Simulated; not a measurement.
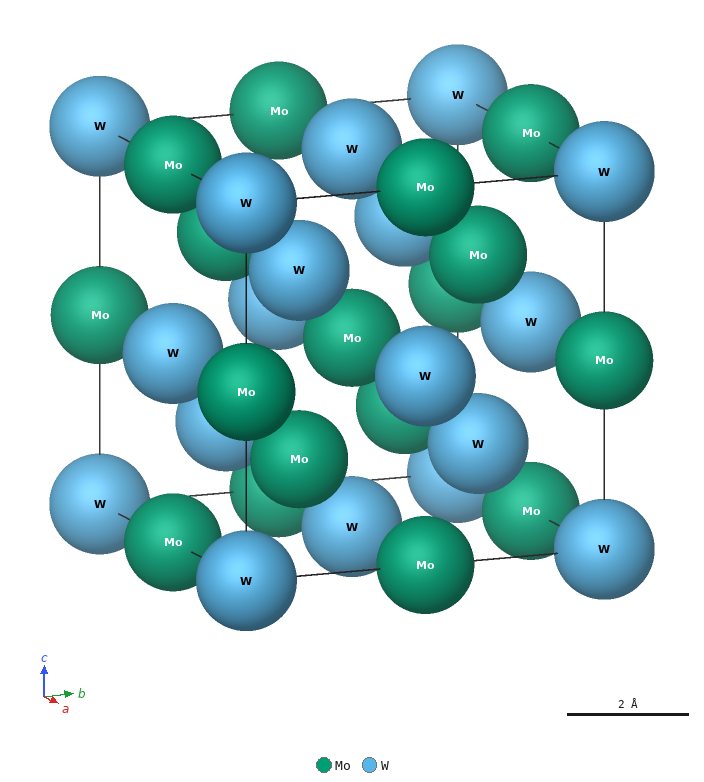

*The input geometry (spheres-only view of the cell 4 times as large as that of the calculation, set on its symmetry axes, seen at an oblique angle).*

## Run report: MoW, geometry relaxation (part 1 of 2)

- system: MoW (Fd-3m, 4 atoms in the cell)
- method: DFT PBE, scalar-relativistic, plane waves, PAW, no spin polarisation

The structure was made by swapping elements on the sites of another compound; it need not be a known phase. It belongs to a series of runs on one base structure; here: NaTl (B32) type (Fd-3m, No. 227).

## The program's output
```
Engine: dft, x86_64-unknown-linux-gnu
Pseudopotentials: kind: paw
Pseudopotential: Mo, paw, valence charge 14, recommended cutoff 420 eV (normal), Mo.paw
Pseudopotential: W, paw, valence charge 14, recommended cutoff 420 eV (normal), W.paw
Functional definition: PBE
  parameter kappa = 0.804
  parameter beta = 0.06672455060314922
  exchange = pbe_x(kappa = kappa, mu = beta*pi^2/3)
  correlation = pbe_c(beta = beta)
Crystal: 4 atoms, lattice volume = 65.722 Å³
Basis set: ecut = 420 eV, 1243 PW (Γ), exchange–correlation on 64×64×64 points (8 copies of the dense FFT grid, shifted against one another)
Bands: 34, of which v1, the nominal top of the filled ones, is band 28 counted from 1 (27 counted from 0)
Symmetry: 48 space group operations
Space group: Fd-3m (ITA 227), of the structure as read, at distance tolerance 4.0e-5 Å
k-points: 16 of 216
Non-local potential: Mo, projectors of the file, l = 0: 3, l = 1: 2, l = 2: 2, l = 3: 1
Non-local potential: W, projectors of the file, l = 0: 3, l = 1: 2, l = 2: 2, l = 3: 1
PAW form: soft (Blöchl's): semilocal exchange-correlation on the pseudo side does not see the compensation charge
PAW one-centre angular grid: Mo, 590 points (default); XC on 64 Gauss nodes
PAW one-centre angular grid: W, 590 points (default); XC on 64 Gauss nodes
Initial density: superposition of atomic densities (neutral atoms: chi_scale 0, normalization atom), corrected by the library's trained network
Initial wavefunctions: pseudopotential atomic-orbital guess
Functional: x = pbe(κ = 0.804, μ = 0.2195149727645171), c = pbe(β = 0.06672455060314922)
SCF iter   1: F=—  HF=-30681.660893 eV  |F-HF|=—  |Δ(HF+E_count)|=         —  Δρ=3.34e-3  dr2=8.68e-3  ethr=1.77e-3  ⟨swp⟩=4.8  Hψ=2084  notcnv=0
preconditioner: auto → none  [insulator: Δε(μ)=0.215 eV  Ē_g=4.527 eV  σ=0.100 eV  W_gap=0.75  n_scr=14 (ndim 8)  ℏωp=22.4 eV  f_vac=0.000  D(μ)=1.38/eV (n_scr^D=8)  ε∞_Penn≈25.6]
SCF iter   2: F=—  HF=-30681.659844 eV  |F-HF|=—  |Δ(HF+E_count)|=   1.05e-3  Δρ=1.35e-3  dr2=5.48e-4  ethr=1.55e-5  ⟨swp⟩=1.2  Hψ=687  notcnv=0
SCF iter   3: F=—  HF=-30681.659892 eV  |F-HF|=—  |Δ(HF+E_count)|=   4.78e-5  Δρ=3.65e-4  dr2=4.78e-5  ethr=9.79e-7  ⟨swp⟩=2.0  Hψ=771  notcnv=0
SCF iter   4: F=—  HF=-30681.659896 eV  |F-HF|=—  |Δ(HF+E_count)|=   4.58e-6  Δρ=3.57e-5  dr2=4.41e-7  ethr=8.53e-8  ⟨swp⟩=2.0  Hψ=691  notcnv=0
iter 5 did not close the SCF: its close was put off for the readings that it lacked (scf_convergence_deferred on its scf_iter line)
SCF iter   5: F=-30681.659896 eV  HF=-30681.659896 eV  |F-HF|=1.37e-8  |Δ(HF+E_count)|=   3.14e-8  Δρ=1.11e-5  dr2=2.10e-8  ethr=7.87e-10  ⟨swp⟩=2.0  Hψ=944  notcnv=0
SCF iter   6: F=-30681.659896 eV  HF=-30681.659896 eV  |F-HF|=7.09e-10  |Δ(HF+E_count)|=   1.52e-8  Δρ=1.20e-6  dr2=9.51e-10  ethr=3.76e-11  ⟨swp⟩=4.4  Hψ=1797  notcnv=0
SCF 1 converged in 6 iterations: F = -30681.659896 eV  dr2 = 9.51e-10
  greatest PAW one-centre occupation: 1.000 electrons in one spin orbital (limit 2), on the W atom at site 3 (counted from 0), in its partial waves of l = 0
relax step   1: F+E_penalty+E_count = -30681.65989625 eV  Δ(F+E_penalty+E_count) = +0.000e0 eV  max|allowed force component| = 3.795e-19 eV/Å  Δτ_max = 0.0000 Å  P = -7.277 GPa  Ω = 65.722 Å³  (6 SCF iters, dr2 threshold 1.00e-7 eV, accepted)
Crystal: 4 atoms, lattice volume = 58.654 Å³
Basis set: ecut = 420 eV, 1139 PW (Γ), exchange–correlation on 64×64×64 points (8 copies of the dense FFT grid, shifted against one another)
Initial density: handed on by an earlier stage of this run
Initial wavefunctions: those handed on with the density
iter 1 solved again at ethr=1.84e-4 eV; its pass at ethr=3.10e-3 eV (dr2=1.03e-1 eV) is discarded
SCF iter   1: F=—  HF=-30681.268722 eV  |F-HF|=—  |Δ(HF+E_count)|=         —  Δρ=9.13e-3  dr2=1.03e-1  ethr=1.84e-4  ⟨swp⟩=1.1  Hψ=2816  notcnv=0
preconditioner: auto → Kerker (q_TF=auto, 2.707 Å⁻¹)  [metal: Δε(μ)=0.012 eV  Ē_g=5.114 eV  σ=0.100 eV  W_gap=0.07  n_scr=14 (ndim 8)  ℏωp=23.8 eV  f_vac=0.000  D(μ)=3.78/eV (n_scr^D=50)]
SCF iter   2: F=—  HF=-30681.260261 eV  |F-HF|=—  |Δ(HF+E_count)|=   8.46e-3  Δρ=4.79e-3  dr2=2.50e-2  ethr=1.84e-4  ⟨swp⟩=1.1  Hψ=553  notcnv=0
SCF iter   3: F=—  HF=-30681.257751 eV  |F-HF|=—  |Δ(HF+E_count)|=   2.51e-3  Δρ=6.02e-4  dr2=1.91e-4  ethr=4.46e-5  ⟨swp⟩=2.0  Hψ=705  notcnv=0
SCF iter   4: F=—  HF=-30681.257752 eV  |F-HF|=—  |Δ(HF+E_count)|=   1.08e-6  Δρ=8.71e-5  dr2=2.14e-6  ethr=3.40e-7  ⟨swp⟩=2.3  Hψ=905  notcnv=0
iter 5 did not close the SCF: its close was put off for the readings that it lacked (scf_convergence_deferred on its scf_iter line)
SCF iter   5: F=-30681.257752 eV  HF=-30681.257752 eV  |F-HF|=3.72e-8  |Δ(HF+E_count)|=   1.60e-7  Δρ=1.25e-5  dr2=9.21e-8  ethr=3.83e-9  ⟨swp⟩=2.1  Hψ=797  notcnv=0
SCF iter   6: F=-30681.257752 eV  HF=-30681.257752 eV  |F-HF|=3.89e-10  |Δ(HF+E_count)|=   1.85e-9  Δρ=1.89e-6  dr2=7.26e-10  ethr=1.64e-10  ⟨swp⟩=3.1  Hψ=1834  notcnv=0
SCF 2 converged in 6 iterations: F = -30681.257752 eV  dr2 = 7.26e-10
relax step   2: F+E_penalty+E_count = -30681.25775221 eV  Δ(F+E_penalty+E_count) = +4.021e-1 eV  max|allowed force component| = 8.348e-18 eV/Å  Δτ_max = 0.0000 Å  P = +28.818 GPa  Ω = 58.654 Å³  energy of the carried Pulay correction = +2.623e-3 eV  (6 SCF iters, dr2 threshold 4.00e-7 eV, rejected (line search))
Crystal: 4 atoms, lattice volume = 64.164 Å³
iter 1 solved again at ethr=1.56e-4 eV; its pass at ethr=3.10e-3 eV (dr2=8.74e-2 eV) is discarded
SCF iter   1: F=—  HF=-30681.709814 eV  |F-HF|=—  |Δ(HF+E_count)|=         —  Δρ=7.61e-3  dr2=8.61e-2  ethr=1.56e-4  ⟨swp⟩=1.1  Hψ=2816  notcnv=0
preconditioner: auto → none  [insulator: Δε(μ)=0.172 eV  Ē_g=4.637 eV  σ=0.100 eV  W_gap=0.68  n_scr=14 (ndim 8)  ℏωp=22.7 eV  f_vac=0.000  D(μ)=1.52/eV (n_scr^D=14)  ε∞_Penn≈25.0]
SCF iter   2: F=—  HF=-30681.700458 eV  |F-HF|=—  |Δ(HF+E_count)|=   9.36e-3  Δρ=2.32e-3  dr2=3.01e-3  ethr=1.54e-4  ⟨swp⟩=2.0  Hψ=652  notcnv=0
SCF iter   3: F=—  HF=-30681.700867 eV  |F-HF|=—  |Δ(HF+E_count)|=   4.09e-4  Δρ=7.49e-4  dr2=1.25e-4  ethr=5.37e-6  ⟨swp⟩=2.0  Hψ=700  notcnv=0
SCF iter   4: F=—  HF=-30681.700980 eV  |F-HF|=—  |Δ(HF+E_count)|=   1.13e-4  Δρ=3.99e-5  dr2=1.20e-6  ethr=2.23e-7  ⟨swp⟩=2.2  Hψ=821  notcnv=0
SCF iter   5: F=—  HF=-30681.700973 eV  |F-HF|=—  |Δ(HF+E_count)|=   6.56e-6  Δρ=9.38e-6  dr2=2.35e-8  ethr=2.15e-9  ⟨swp⟩=2.0  Hψ=803  notcnv=0
SCF iter   6: F=-30681.700973 eV  HF=-30681.700973 eV  |F-HF|=6.22e-10  |Δ(HF+E_count)|=   3.49e-9  Δρ=2.25e-6  dr2=1.58e-9  ethr=4.57e-12  ⟨swp⟩=6.0  Hψ=2289  notcnv=0
SCF 3 converged in 6 iterations: F = -30681.700973 eV  dr2 = 1.58e-9
relax step   3: F+E_penalty+E_count = -30681.70097308 eV  Δ(F+E_penalty+E_count) = -4.108e-2 eV  max|allowed force component| = 9.975e-18 eV/Å  Δτ_max = 0.0000 Å  P = -0.919 GPa  Ω = 64.164 Å³  energy of the carried Pulay correction = +5.537e-4 eV  (6 SCF iters, accepted)
Crystal: 4 atoms, lattice volume = 63.945 Å³
iter 1 solved again at ethr=2.48e-7 eV; its pass at ethr=3.10e-3 eV (dr2=1.39e-4 eV) is discarded
SCF iter   1: F=—  HF=-30681.701669 eV  |F-HF|=—  |Δ(HF+E_count)|=         —  Δρ=2.92e-4  dr2=1.22e-4  ethr=2.48e-7  ⟨swp⟩=2.1  Hψ=2480  notcnv=0
preconditioner: auto → none  [insulator: Δε(μ)=0.159 eV  Ē_g=4.656 eV  σ=0.100 eV  W_gap=0.65  n_scr=14 (ndim 8)  ℏωp=22.7 eV  f_vac=0.000  D(μ)=1.58/eV (n_scr^D=14)  ε∞_Penn≈24.9]
SCF iter   2: F=—  HF=-30681.701653 eV  |F-HF|=—  |Δ(HF+E_count)|=   1.62e-5  Δρ=9.38e-5  dr2=4.10e-6  ethr=2.18e-7  ⟨swp⟩=2.0  Hψ=664  notcnv=0
iter 3 did not close the SCF: its close was put off for the readings that it lacked (scf_convergence_deferred on its scf_iter line)
SCF iter   3: F=-30681.701653 eV  HF=-30681.701653 eV  |F-HF|=4.39e-8  |Δ(HF+E_count)|=   3.86e-7  Δρ=3.03e-5  dr2=2.67e-7  ethr=7.32e-9  ⟨swp⟩=2.0  Hψ=656  notcnv=0
iter 4 did not close the SCF: its close was put off for the readings that it lacked (scf_convergence_deferred on its scf_iter line)
SCF iter   4: F=-30681.701653 eV  HF=-30681.701654 eV  |F-HF|=8.29e-9  |Δ(HF+E_count)|=   1.26e-7  Δρ=3.78e-6  dr2=1.03e-8  ethr=4.76e-10  ⟨swp⟩=2.1  Hψ=759  notcnv=0
iter 5 did not close the SCF: its close was put off for the readings that it lacked (scf_convergence_deferred on its scf_iter line)
SCF iter   5: F=-30681.701653 eV  HF=-30681.701653 eV  |F-HF|=1.64e-10  |Δ(HF+E_count)|=   1.46e-9  Δρ=6.66e-7  dr2=2.52e-10  ethr=1.84e-11  ⟨swp⟩=2.0  Hψ=819  notcnv=0
SCF iter   6: F=-30681.701653 eV  HF=-30681.701653 eV  |F-HF|=3.64e-12  |Δ(HF+E_count)|=  2.18e-11  Δρ=1.25e-7  dr2=9.78e-12  ethr=1.00e-12  ⟨swp⟩=1.1  Hψ=1309  notcnv=0
SCF 4 converged in 6 iterations: F = -30681.701653 eV  dr2 = 9.78e-12
relax step   4: F+E_penalty+E_count = -30681.70165350 eV  Δ(F+E_penalty+E_count) = -6.804e-4 eV  max|allowed force component| = 7.336e-18 eV/Å  Δτ_max = 0.0000 Å  P = +0.042 GPa  Ω = 63.945 Å³  energy of the carried Pulay correction = +6.326e-4 eV  (6 SCF iters, dr2 threshold 4.00e-7 eV, accepted)
Initial wavefunctions: pseudopotential atomic-orbital guess (no wavefunctions were taken with the density)
iter 1 solved again at ethr=2.64e-9 eV; its pass at ethr=3.10e-3 eV (dr2=1.48e-6 eV) is discarded
SCF iter   1: F=—  HF=-30681.700938 eV  |F-HF|=—  |Δ(HF+E_count)|=         —  Δρ=7.77e-5  dr2=5.54e-7  ethr=2.64e-9  ⟨swp⟩=4.3  Hψ=3857  notcnv=0
preconditioner: auto → none  [insulator: Δε(μ)=0.159 eV  Ē_g=4.656 eV  σ=0.100 eV  W_gap=0.65  n_scr=14 (ndim 8)  ℏωp=22.7 eV  f_vac=0.000  D(μ)=1.59/eV (n_scr^D=14)  ε∞_Penn≈24.9]
SCF iter   2: F=—  HF=-30681.700935 eV  |F-HF|=—  |Δ(HF+E_count)|=   3.24e-6  Δρ=3.75e-5  dr2=1.16e-7  ethr=9.90e-10  ⟨swp⟩=2.0  Hψ=824  notcnv=0
iter 3 did not close the SCF: its close was put off for the readings that it lacked (scf_convergence_deferred on its scf_iter line)
SCF iter   3: F=-30681.700935 eV  HF=-30681.700935 eV  |F-HF|=1.13e-10  |Δ(HF+E_count)|=   6.71e-8  Δρ=2.99e-6  dr2=2.17e-9  ethr=2.08e-10  ⟨swp⟩=2.0  Hψ=933  notcnv=0
iter 4 did not close the SCF: its close was put off for the readings that it lacked (scf_convergence_deferred on its scf_iter line)
SCF iter   4: F=-30681.700935 eV  HF=-30681.700935 eV  |F-HF|=4.37e-11  |Δ(HF+E_count)|=  6.22e-10  Δρ=8.30e-7  dr2=1.17e-10  ethr=3.87e-12  ⟨swp⟩=2.1  Hψ=920  notcnv=0
iter 5 did not close the SCF: its close was put off for the readings that it lacked (scf_convergence_deferred on its scf_iter line)
SCF iter   5: F=-30681.700935 eV  HF=-30681.700935 eV  |F-HF|=7.28e-12  |Δ(HF+E_count)|=  5.09e-11  Δρ=1.39e-7  dr2=4.54e-12  ethr=1.00e-12  ⟨swp⟩=1.0  Hψ=544  notcnv=0
SCF iter   6: F=-30681.700935 eV  HF=-30681.700935 eV  |F-HF|=0.00e0  |Δ(HF+E_count)|=    0.00e0  Δρ=1.52e-8  dr2=3.83e-14  ethr=1.00e-12  ⟨swp⟩=1.1  Hψ=1160  notcnv=0
SCF 5 converged in 6 iterations: F = -30681.700935 eV  dr2 = 3.83e-14
relax step   5: F+E_penalty+E_count = -30681.70093469 eV  Δ(F+E_penalty+E_count) = +7.188e-4 eV  max|allowed force component| = 5.909e-18 eV/Å  Δτ_max = 0.0000 Å  P = +0.046 GPa  Ω = 63.945 Å³  stress off target by 4.57e-2 GPa  SCF on the basis re-selected at this cell (its energy is not comparable with the rows above)  (6 SCF iters)
```

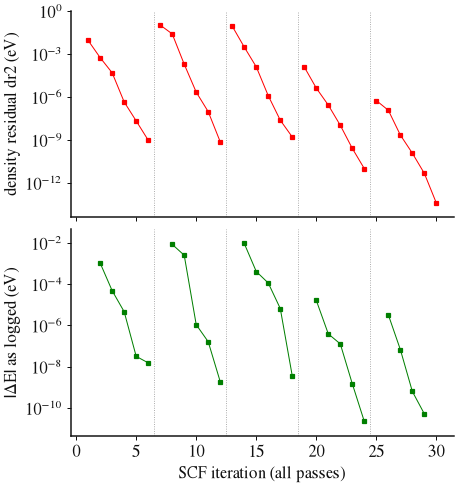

*Convergence of the self-consistent field: density residual dr2 and size of the energy change against the SCF iteration. The dotted lines part the SCF passes of the relaxation: geometry steps, rejected trials and re-solves on a re-selected basis.*

The 5 passes take 6 iterations each, 30 in all.

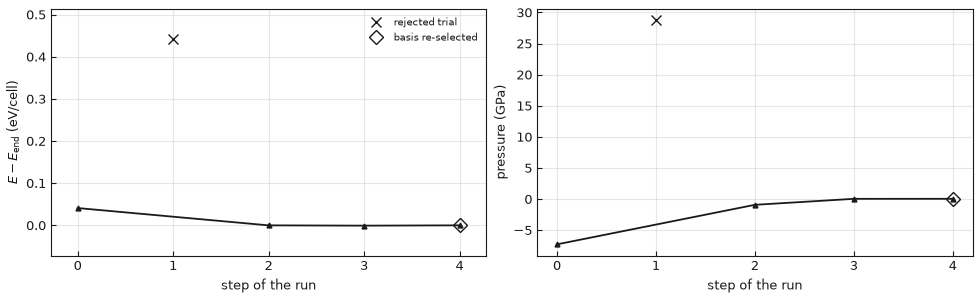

*Progress of the relaxation, step by step (the first geometry is step 0 here and step 1 in the log).*

The PBE cell relaxation behind this (4 atoms in its input) needed 5.9 s of wall time on one thread of Intel Xeon 6975P-C (Granite Rapids), with a peak memory of 0.4 GiB. Launch command: `dft run input.yaml --threads 1 --pin off --max-ram 2560MiB --backend cpu --events-out ev --progress --plain --runs-dir out`. The host was shared with other jobs. The program was a development build.
